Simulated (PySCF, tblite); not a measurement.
# C11H7N3: excited states

Aim: compute the excited states of C11H7N3 (`c1ccc2nc3cnccc3nc2c1`).

Programs: tblite 0.8.0 and PySCF 2.14.0, with routines of our own; each step states its level. All values are computed. Atoms count from 0.

## Step 1: The starting structure

21 atoms, charge 0, multiplicity 1; geometry from: force field or distance geometry start.

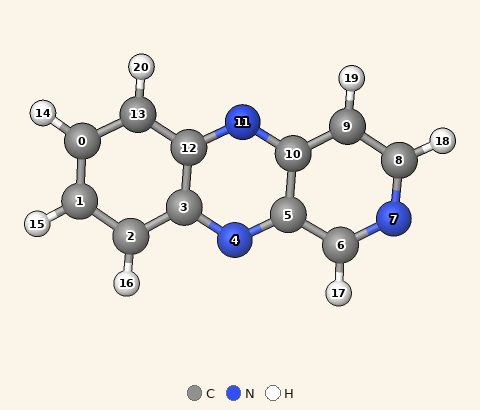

The starting geometry (carbon grey, nitrogen blue, hydrogen white).

## Step 2: Geometry optimisation with GFN2-xTB

The job: settings as JSON, then the geometry in Å.

```
{"job": {"kind": "relax", "xc": "GFN2-xTB", "basis": "xTB"}, "charge": 0, "multiplicity": 1}
C     -3.199500     1.236100    -0.016900
C     -3.426900    -0.094000     0.236100
C     -2.375800    -1.020000     0.349600
C     -1.102100    -0.533400     0.163600
N     -0.058800    -1.401300     0.268500
C      1.207800    -0.994300     0.098100
C      2.293200    -1.823900     0.178900
N      3.560400    -1.386900     0.021700
C      3.843100    -0.106700    -0.238900
C      2.774400     0.798100    -0.331700
C      1.484000     0.348400    -0.168000
N      0.439600     1.195300    -0.251700
C     -0.834400     0.789500    -0.082000
C     -1.884600     1.667000    -0.186600
H     -4.006800     1.976400    -0.095600
H     -4.435800    -0.469800     0.394800
H     -2.599600    -2.055000     0.556800
H      2.120800    -2.886300     0.389100
H      4.866800     0.202600    -0.359100
H      3.000200     1.855700    -0.539700
H     -1.675100     2.719300    -0.387600
```

Run with:

```
$ OMP_NUM_THREADS=2 python excited_run.py task.json out
```

This one command runs all jobs of the session in turn.

Log:

```text
step      E/eV     max force
  0    -975.40599    3.996
  1    -975.91728    1.896
  2    -976.02430    0.764
  3    -976.08098    0.508
  4    -976.10335    0.356
  5    -976.11295    0.277
  6    -976.11974    0.217
  7    -976.12356    0.166
  8    -976.12534    0.097
  9    -976.12624    0.085
 10    -976.12701    0.069
 11    -976.12763    0.060
 12    -976.12801    0.048
 13    -976.12827    0.041
 14    -976.12849    0.033
 15    -976.12868    0.029
 16    -976.12884    0.030
 17    -976.12897    0.026
 18    -976.12907    0.025
 19    -976.12915    0.024
 20    -976.12921    0.022
 21    -976.12926    0.021
 22    -976.12932    0.020
 23    -976.12938    0.017
 24    -976.12942    0.014
 25    -976.12945    0.015
 26    -976.12947    0.009
```

The steps of the relaxation:

```
step  energy from step 0 (eV)  largest force (eV/Å)
   0                   0.0000                3.9960
   1                  -0.5113                1.8957
   2                  -0.6183                0.7639
   3                  -0.6750                0.5084
   4                  -0.6974                0.3559
   5                  -0.7070                0.2773
   6                  -0.7138                0.2166
   7                  -0.7176                0.1655
   8                  -0.7194                0.0974
   9                  -0.7203                0.0851
  10                  -0.7210                0.0685
  11                  -0.7216                0.0603
  12                  -0.7220                0.0476
  13                  -0.7223                0.0406
  14                  -0.7225                0.0335
  15                  -0.7227                0.0292
  16                  -0.7228                0.0304
  17                  -0.7230                0.0265
  18                  -0.7231                0.0249
  19                  -0.7232                0.0237
  20                  -0.7232                0.0224
  21                  -0.7233                0.0206
  22                  -0.7233                0.0204
  23                  -0.7234                0.0168
  24                  -0.7234                0.0141
  25                  -0.7235                0.0148
  26                  -0.7235                0.0095
```

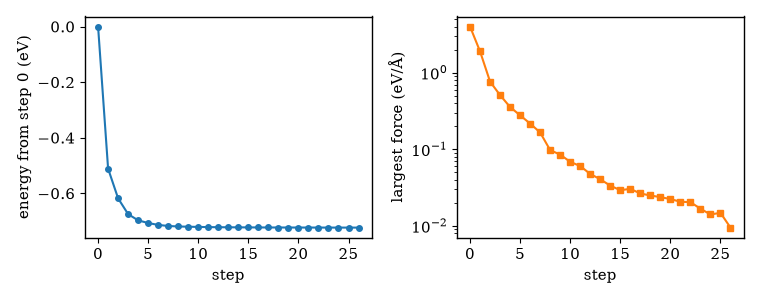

Energy and largest force along the relaxation.

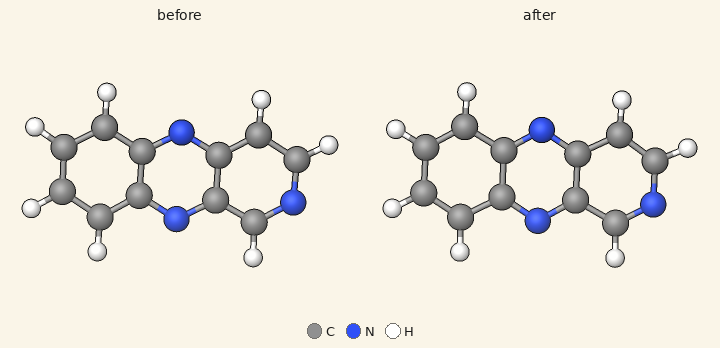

Before and after, at one scale.

Distances of close pairs at the start and the end, largest changes first:

```
   bond  before (Å)  after (Å)  change (Å)
 C3–C12       1.372      1.440      +0.068
  C5–C6       1.369      1.423      +0.054
  C6–N7       1.350      1.296      -0.053
C12–C13       1.373      1.418      +0.046
  C1–C2       1.405      1.361      -0.045
  C2–C3       1.376      1.418      +0.042
  C0–C1       1.373      1.415      +0.042
 C9–C10       1.376      1.416      +0.040
```

The end geometry stands in the next job.

## Step 3: Vibrational analysis with GFN2-xTB

The job: settings as JSON, then the geometry in Å.

```
{"job": {"kind": "ir", "xc": "GFN2-xTB", "basis": "xTB"}, "charge": 0, "multiplicity": 1}
C     -3.166377     1.243499    -0.017416
C     -3.408951    -0.123853     0.252164
C     -2.382018    -1.011444     0.346878
C     -1.045453    -0.570237     0.174775
N     -0.046951    -1.443210     0.268748
C      1.186506    -0.975145     0.099557
C      2.313455    -1.839288     0.183523
N      3.534132    -1.431397     0.027748
C      3.762402    -0.124915    -0.227491
C      2.782228     0.817002    -0.336212
C      1.435528     0.410434    -0.172271
N      0.435984     1.286195    -0.267307
C     -0.798131     0.821792    -0.099118
C     -1.899835     1.710164    -0.189541
H     -4.006649     1.918638    -0.085516
H     -4.427897    -0.456830     0.382693
H     -2.542454    -2.058413     0.551459
H      2.158494    -2.890437     0.387081
H      4.806712     0.131609    -0.343217
H      2.993540     1.854058    -0.541014
H     -1.693187     2.748718    -0.395992
```

Log:

```text
mode    cm-1     km/mol
  1      83.1      0.41
  2      89.2      0.37
  3     210.1      1.57
  4     231.5      1.16
  5     239.6      0.29
  6     315.6     18.69
  7     406.1      0.04
  8     419.1      0.29
  9     422.6     14.63
 10     430.8      0.96
 11     463.3      1.08
 12     493.0      0.97
 13     574.3      2.47
 14     575.0      5.76
 15     599.5      4.92
 16     659.1      7.94
 17     718.9      4.34
 18     752.3     63.62
 19     773.4      0.16
 20     774.6      0.42
 21     808.8      2.23
 22     866.1     31.01
 23     874.0      7.19
 24     878.7      0.04
 25     892.2      0.11
 26     900.0     26.70
 27     911.2      0.18
 28     918.8      0.30
 29     931.6      0.08
 30    1047.4      0.02
 31    1059.2      3.30
 32    1141.9      4.55
 33    1162.1      3.66
 34    1168.6      2.33
 35    1189.6      2.11
 36    1220.6      5.34
 37    1237.9      8.08
 38    1283.7      2.18
 39    1297.4      8.71
 40    1332.7     10.87
 41    1337.5     27.46
 42    1390.8     12.71
 43    1411.6     11.03
 44    1456.3     13.71
 45    1470.7      3.11
 46    1501.2      6.64
 47    1505.7     12.46
 48    1535.9      0.29
 49    1590.8     84.45
 50    1616.5     12.34
 51    3063.5     13.96
 52    3068.5     23.85
 53    3082.0      5.12
 54    3089.9     28.13
 55    3103.0     26.98
 56    3105.2     31.86
 57    3105.6     12.62
```

The strongest bands and the atoms that carry them (share of the mass-weighted mode):

```
cm⁻¹  km/mol                                   atoms
 752    63.6  H15 18 %, H14 17 %, H16 16 %, H20 14 %
 866    31.0              N4 13 %, C6 10 %, N11 10 %
 900    26.7      N7 25 %, C8 15 %, C9 13 %, C6 10 %
1338    27.5    C5 17 %, C12 17 %, C3 16 %, C10 14 %
1591    84.5      C6 26 %, C9 19 %, N7 17 %, C8 15 %
3090    28.1            H15 45 %, H14 28 %, H16 11 %
3103    27.0                      H20 59 %, H16 26 %
3105    31.9  H16 46 %, H19 16 %, H20 14 %, H15 10 %
```

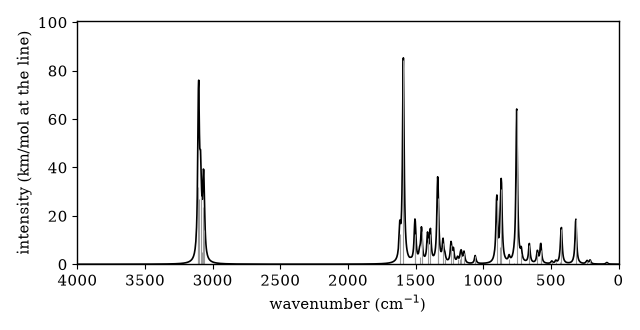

The infrared spectrum from these modes, unscaled. Lines are broadened to a width of 14 cm⁻¹ (Lorentzian).

## Step 4: Excited states: TDA CAM-B3LYP/def2-SVP

The job, as its differences from that of step 3:

```diff
@@ -1,2 +1,2 @@
-{"job": {"kind": "ir", "xc": "GFN2-xTB", "basis": "xTB"}, "charge": 0, "multiplicity": 1}
+{"job": {"kind": "states", "xc": "CAM-B3LYP", "basis": "def2-SVP", "tda": true, "soc": true, "nstates": 8, "ntriplets": 5, "nquad": 4}, "charge": 0, "multiplicity": 1}
 C     -3.166377     1.243499    -0.017416
```

Level: TDA CAM-B3LYP/def2-SVP excited states, vertical, gas phase, spin-orbit mean-field couplings.

Log:

```text
coarse grid: 19472 points
cycle   1  E = -586.7158992630  dE =  3.488e+00  |g| = 5.024e-01  |ddm| = 6.430e+00
cycle   2  E = -586.7219981698  dE = -6.099e-03  |g| = 5.473e-01  |ddm| = 1.487e+00
cycle   3  E = -586.7841662003  dE = -6.217e-02  |g| = 7.894e-02  |ddm| = 6.626e-01
cycle   4  E = -586.7853062559  dE = -1.140e-03  |g| = 5.032e-02  |ddm| = 1.489e-01
cycle   5  E = -586.7858957559  dE = -5.895e-04  |g| = 1.309e-02  |ddm| = 6.782e-02
cycle   6  E = -586.7859350103  dE = -3.925e-05  |g| = 5.213e-03  |ddm| = 2.230e-02
cycle   7  E = -586.7859422932  dE = -7.283e-06  |g| = 1.334e-03  |ddm| = 7.422e-03
final grid: 193872 points
cycle   8  E = -586.8956948187  dE = -5.155e-05  |g| = 3.416e-03  |ddm| = 4.732e-02
cycle   9  E = -586.8956956227  dE = -8.040e-07  |g| = 3.206e-03  |ddm| = 9.186e-03
cycle  10  E = -586.8956978895  dE = -2.267e-06  |g| = 9.188e-04  |ddm| = 4.280e-03
cycle  11  E = -586.8956980888  dE = -1.994e-07  |g| = 2.264e-04  |ddm| = 1.356e-03
cycle  12  E = -586.8956981039  dE = -1.506e-08  |g| = 1.214e-04  |ddm| = 4.209e-04
cycle  13  E = -586.8956981076  dE = -3.738e-09  |g| = 2.158e-05  |ddm| = 1.638e-04
cycle  14  E = -586.8956981080  dE = -3.809e-10  |g| = 1.476e-05  |ddm| = 6.049e-05
converged SCF energy = -586.8956981080

Singlet excitations
state   eV       nm        f     d(h-e)  d(exc)  Lambda  PR(NTO)  |dmu|/D   mu/D   main configurations
  1   3.2598   380.3   0.00161   0.272   3.157   0.544   1.037    0.732    2.092   H-1->L 0.88
  2   3.9008   317.8   0.10830   0.413   3.932   0.842   1.156    1.119    3.930   H->L 0.91
  3   4.0039   309.7   0.00275   2.004   3.646   0.493   1.072    5.414    2.642   H-3->L 0.81
  4   4.3013   288.2   0.10281   0.324   3.598   0.694   1.755    0.815    3.625   H-2->L 0.67, H->L+1 0.28
  5   4.9202   252.0   0.00618   0.654   3.889   0.720   1.076                     H-4->L 0.90
  6   5.0494   245.5   0.00009   0.063   2.934   0.488   1.070                     H-5->L 0.93
  7   5.1182   242.2   0.00033   0.245   3.266   0.398   1.054                     H-1->L+1 0.90
  8   5.7117   217.1   0.00194   1.603   3.410   0.415   1.091                     H-3->L+1 0.82

Triplet excitations (Tamm-Dancoff)
state   eV     d(h-e)  d(exc)  Lambda  PR(NTO)   main configurations
  1   2.3238   0.168   3.446   0.845   1.182   H->L 0.90
  2   2.7119   0.170   2.965   0.539   1.066   H-1->L 0.80, H-3->L 0.12
  3   3.3313   0.117   3.334   0.726   1.244   H-2->L 0.83
  4   3.5366   1.801   3.384   0.486   1.106   H-3->L 0.67, H-1->L 0.09
  5   3.6034   0.202   3.099   0.734   1.603   H-4->L 0.65, H->L+2 0.17, H-2->L 0.11
S1 - T1 = 0.9361 eV

Spin-orbit couplings |<S|Hso|T>| (cm-1)
             T1       T2       T3       T4       T5
S0        0.009    3.443    0.022   16.315    0.060
S1       10.909    0.346    2.013    5.201    3.701
S2        0.016    9.197    0.004    3.000    0.026
S3        4.172    5.443    1.491    0.229    5.721
S4        0.042    3.293    0.003    3.271    0.010
S5        0.015    2.278    0.004    3.467    0.009
S6        0.670    1.035    1.312    0.387    2.692
S7        0.230    0.873    0.250    0.978    0.553
S8        0.527    0.544    0.204    0.393    0.701
T1 sublevels (cm-1): 0.000 0.000 0.025   radiative rates (1/s): 0.000506 0.00207 0.68
```

It took 2.4 min on 2 threads of Arm Neoverse N1, shared host; peak memory 1.2 GiB.

Key values:

```
  quantity    value
S1 less T1  0.94 eV
```

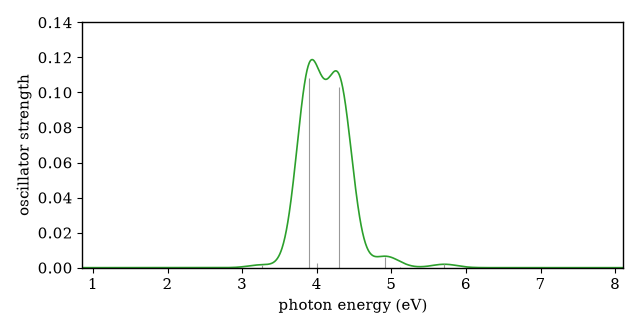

Absorption lines of the singlets. Lines are broadened to a width of 0.40 eV (Gaussian).

## Step 5: Excited states: TDA HF/def2-SVP in dichloromethane

The job, as its differences from that of step 4:

```diff
@@ -1,2 +1,2 @@
-{"job": {"kind": "states", "xc": "CAM-B3LYP", "basis": "def2-SVP", "tda": true, "soc": true, "nstates": 8, "ntriplets": 5, "nquad": 4}, "charge": 0, "multiplicity": 1}
+{"job": {"kind": "states", "xc": "HF", "basis": "def2-SVP", "tda": true, "soc": true, "nstates": 8, "ntriplets": 5, "nquad": 4, "solvent": "dichloromethane", "scf": {"aux": "def2-universal-jkfit"}}, "charge": 0, "multiplicity": 1}
 C     -3.166377     1.243499    -0.017416
```

With the program's defaults for keys left out, this is: TDA HF/def2-SVP excited states, vertical, IEF-PCM dichloromethane (non-equilibrium response), spin-orbit mean-field couplings.

Log:

```text
final grid: 193872 points
cycle   1  E = -583.3395480937  dE =  4.934e+00  |g| = 7.590e-01  |ddm| = 5.733e+00
cycle   2  E = -583.5133815264  dE = -1.738e-01  |g| = 3.043e-01  |ddm| = 1.307e+00
cycle   3  E = -583.5357487625  dE = -2.237e-02  |g| = 1.139e-01  |ddm| = 5.876e-01
cycle   4  E = -583.5399288456  dE = -4.180e-03  |g| = 2.752e-02  |ddm| = 2.114e-01
cycle   5  E = -583.5402054832  dE = -2.766e-04  |g| = 8.209e-03  |ddm| = 4.951e-02
cycle   6  E = -583.5402617584  dE = -5.628e-05  |g| = 3.777e-03  |ddm| = 2.308e-02
cycle   7  E = -583.5402731607  dE = -1.140e-05  |g| = 1.379e-03  |ddm| = 1.002e-02
cycle   8  E = -583.5402747736  dE = -1.613e-06  |g| = 4.602e-04  |ddm| = 3.915e-03
cycle   9  E = -583.5402749487  dE = -1.752e-07  |g| = 1.846e-04  |ddm| = 1.227e-03
cycle  10  E = -583.5402749872  dE = -3.849e-08  |g| = 9.095e-05  |ddm| = 5.760e-04
cycle  11  E = -583.5402749987  dE = -1.154e-08  |g| = 4.413e-05  |ddm| = 3.311e-04
cycle  12  E = -583.5402750020  dE = -3.210e-09  |g| = 2.434e-05  |ddm| = 1.752e-04
cycle  13  E = -583.5402750028  dE = -8.108e-10  |g| = 1.126e-05  |ddm| = 8.990e-05
converged SCF energy = -583.5402750028

Singlet excitations
state   eV       nm        f     d(h-e)  d(exc)  Lambda  PR(NTO)  |dmu|/D   mu/D   main configurations
  1   4.2357   292.7   0.22682   0.310   3.623   0.829   1.272    1.241    5.095   H->L 0.88
  2   4.5691   271.4   0.00371   0.118   2.752   0.539   1.122    0.512    3.368   H-3->L 0.76
  3   4.7005   263.8   0.34521   0.225   3.407   0.720   1.505    0.929    4.806   H-1->L 0.78, H->L+1 0.16
  4   5.6669   218.8   0.04654   0.366   3.355   0.720   1.428    1.410    2.961   H-2->L 0.79, H->L+2 0.09
  5   5.7056   217.3   0.00699   1.340   2.946   0.457   1.127                     H-4->L 0.55, H-4->L+2 0.12
  6   6.3748   194.5   2.77011   0.160   3.528   0.678   1.719                     H->L+1 0.72, H-1->L 0.14
  7   6.3952   193.9   0.00075   0.135   2.497   0.486   1.279                     H-7->L 0.70, H-7->L+3 0.12
  8   6.9295   178.9   0.27496   0.496   3.415   0.820   1.785                     H-1->L+1 0.61

Triplet excitations (Tamm-Dancoff)
state   eV     d(h-e)  d(exc)  Lambda  PR(NTO)   main configurations
  1   1.9965   0.141   3.076   0.820   1.641   H->L 0.71
  2   3.1598   0.087   2.833   0.740   2.048   H-1->L 0.33, H-2->L 0.26, H->L+2 0.23
  3   3.4958   0.218   3.152   0.737   1.476   H-1->L 0.51, H-2->L 0.24
  4   3.7100   0.135   2.611   0.533   1.169   H-3->L 0.68, H-3->L+3 0.10
  5   4.4401   0.081   2.449   0.785   3.214   H-6->L 0.34, H->L+3 0.27, H-2->L+2 0.12
S1 - T1 = 2.2392 eV

Spin-orbit couplings |<S|Hso|T>| (cm-1)
             T1       T2       T3       T4       T5
S0        0.016    0.058    0.039    4.539    0.008
S1        0.010    0.008    0.011    9.382    0.020
S2       10.017    1.019    2.808    0.121    9.279
S3        0.036    0.008    0.006    3.049    0.016
S4        0.035    0.021    0.040    2.004    0.029
S5        4.012    2.975    5.309    4.266    4.039
S6        0.102    0.028    0.049    1.298    0.017
S7        1.035    1.096    2.898    0.799    0.584
S8        0.020    0.079    0.054    0.628    0.003
T1 sublevels (cm-1): 0.000 0.001 0.003   radiative rates (1/s): 0.00537 0.00048 0.061
```

Wall time 60 s (2 threads of Arm Neoverse N1, shared host); peak memory 1.1 GiB.

From this job:

```
  quantity    value
S1 less T1  2.24 eV
```

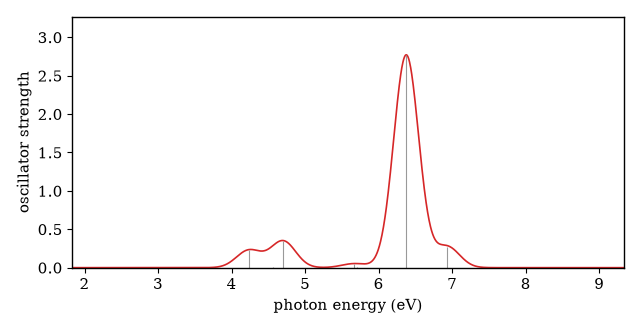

Absorption lines of the singlets. Lines are broadened to a width of 0.40 eV (Gaussian).

## Step 6: Excited states: TDA CAM-B3LYP/6-31G

The job, as its differences from that of step 5:

```diff
@@ -1,2 +1,2 @@
-{"job": {"kind": "states", "xc": "HF", "basis": "def2-SVP", "tda": true, "soc": true, "nstates": 8, "ntriplets": 5, "nquad": 4, "solvent": "dichloromethane", "scf": {"aux": "def2-universal-jkfit"}}, "charge": 0, "multiplicity": 1}
+{"job": {"kind": "states", "xc": "CAM-B3LYP", "basis": "6-31G", "tda": true, "soc": true, "nstates": 8, "ntriplets": 5, "nquad": 4, "scf": {"guess": "sap"}}, "charge": 0, "multiplicity": 1}
 C     -3.166377     1.243499    -0.017416
```

Method: TDA CAM-B3LYP/6-31G excited states, vertical, gas phase, spin-orbit mean-field couplings.

Log:

```text
final grid: 193872 points
cycle   1  E = -543.4543135673  dE =  3.936e+01  |g| = 1.024e+01  |ddm| = 7.650e+01
cycle   2  E = -430.4004257521  dE =  1.131e+02  |g| = 1.154e+01  |ddm| = 8.958e+01
cycle   3  E = -394.2198065363  dE =  3.618e+01  |g| = 1.462e+01  |ddm| = 7.760e+01
cycle   4  E = -578.2895153707  dE = -1.841e+02  |g| = 5.189e+00  |ddm| = 6.094e+01
cycle   5  E = -556.3388665735  dE =  2.195e+01  |g| = 6.827e+00  |ddm| = 2.229e+01
cycle   6  E = -584.6154370549  dE = -2.828e+01  |g| = 2.619e+00  |ddm| = 2.001e+01
cycle   7  E = -583.4114357818  dE =  1.204e+00  |g| = 2.961e+00  |ddm| = 4.492e+00
cycle   8  E = -586.9380488930  dE = -3.527e+00  |g| = 7.548e-01  |ddm| = 3.703e+00
cycle   9  E = -587.0509481735  dE = -1.129e-01  |g| = 5.747e-01  |ddm| = 1.936e+00
cycle  10  E = -587.1241367168  dE = -7.319e-02  |g| = 2.061e-01  |ddm| = 7.678e-01
cycle  11  E = -587.1369109880  dE = -1.277e-02  |g| = 9.156e-02  |ddm| = 3.152e-01
cycle  12  E = -587.1395127037  dE = -2.602e-03  |g| = 4.464e-02  |ddm| = 1.823e-01
cycle  13  E = -587.1399960111  dE = -4.833e-04  |g| = 1.474e-02  |ddm| = 7.299e-02
cycle  14  E = -587.1400479735  dE = -5.196e-05  |g| = 6.477e-03  |ddm| = 2.255e-02
cycle  15  E = -587.1400610065  dE = -1.303e-05  |g| = 2.406e-03  |ddm| = 1.242e-02
cycle  16  E = -587.1400636768  dE = -2.670e-06  |g| = 1.085e-03  |ddm| = 6.662e-03
cycle  17  E = -587.1400644093  dE = -7.325e-07  |g| = 3.349e-04  |ddm| = 3.109e-03
cycle  18  E = -587.1400644926  dE = -8.325e-08  |g| = 2.007e-04  |ddm| = 8.927e-04
cycle  19  E = -587.1400645122  dE = -1.959e-08  |g| = 9.891e-05  |ddm| = 4.007e-04
cycle  20  E = -587.1400645211  dE = -8.876e-09  |g| = 3.675e-05  |ddm| = 3.717e-04
cycle  21  E = -587.1400645217  dE = -6.369e-10  |g| = 1.472e-05  |ddm| = 9.061e-05
converged SCF energy = -587.1400645217

Singlet excitations
state   eV       nm        f     d(h-e)  d(exc)  Lambda  PR(NTO)  |dmu|/D   mu/D   main configurations
  1   3.1876   389.0   0.00320   0.290   3.173   0.541   1.038    0.783    2.479   H-1->L 0.87, H-2->L 0.09
  2   3.9229   316.1   0.00494   2.005   3.648   0.501   1.076    5.480    2.290   H-2->L 0.81
  3   4.0075   309.4   0.10912   0.615   3.937   0.849   1.145    1.752    4.990   H->L 0.91
  4   4.4096   281.2   0.07455   0.334   3.585   0.674   1.807    0.834    4.085   H-3->L 0.65, H->L+1 0.30
  5   5.0302   246.5   0.00070   0.318   3.284   0.388   1.059                     H-1->L+1 0.90
  6   5.0434   245.8   0.00980   0.796   3.892   0.721   1.083                     H-4->L 0.88
  7   5.0561   245.2   0.00006   0.017   2.933   0.502   1.070                     H-5->L 0.94
  8   5.6264   220.4   0.00322   1.605   3.426   0.406   1.090                     H-2->L+1 0.83

Triplet excitations (Tamm-Dancoff)
state   eV     d(h-e)  d(exc)  Lambda  PR(NTO)   main configurations
  1   2.3582   0.173   3.429   0.854   1.186   H->L 0.90
  2   2.5809   0.165   2.959   0.535   1.068   H-1->L 0.77, H-2->L 0.14
  3   3.4107   1.796   3.358   0.490   1.108   H-2->L 0.64, H-1->L 0.10
  4   3.4838   0.044   3.198   0.724   1.430   H-3->L 0.68, H-4->L 0.14, H->L+2 0.13
  5   3.7214   0.206   3.200   0.730   1.465   H-4->L 0.55, H-3->L 0.26, H->L+2 0.12
S1 - T1 = 0.8294 eV

Spin-orbit couplings |<S|Hso|T>| (cm-1)
             T1       T2       T3       T4       T5
S0        0.011    3.533   16.630    0.058    0.053
S1       10.766    0.433    4.863    1.186    3.968
S2        4.124    5.160    0.256    0.702    5.551
S3        0.019    9.102    2.885    0.020    0.027
S4        0.066    2.971    2.918    0.011    0.008
S5        0.204    0.623    1.029    0.405    1.172
S6        0.017    2.603    3.318    0.007    0.010
S7        0.586    1.042    0.307    1.299    2.513
S8        0.540    0.477    0.444    0.386    0.709
T1 sublevels (cm-1): 0.000 0.001 0.052   radiative rates (1/s): 0.00121 0.0077 1.78
```

Wall time 88 s (2 threads of Arm Neoverse N1, shared host); peak memory 1 GiB.

In short:

```
  quantity    value
S1 less T1  0.83 eV
```

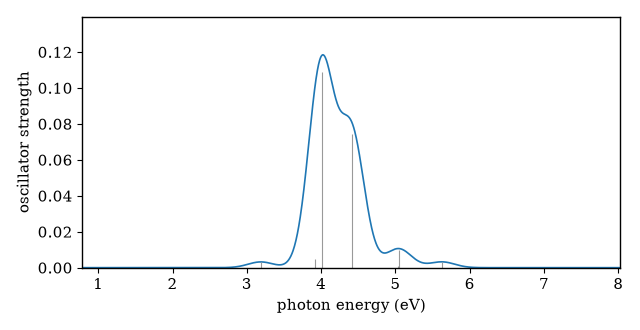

Absorption lines of the singlets. Lines are broadened to a width of 0.40 eV (Gaussian).

[end of part 1 of 2]
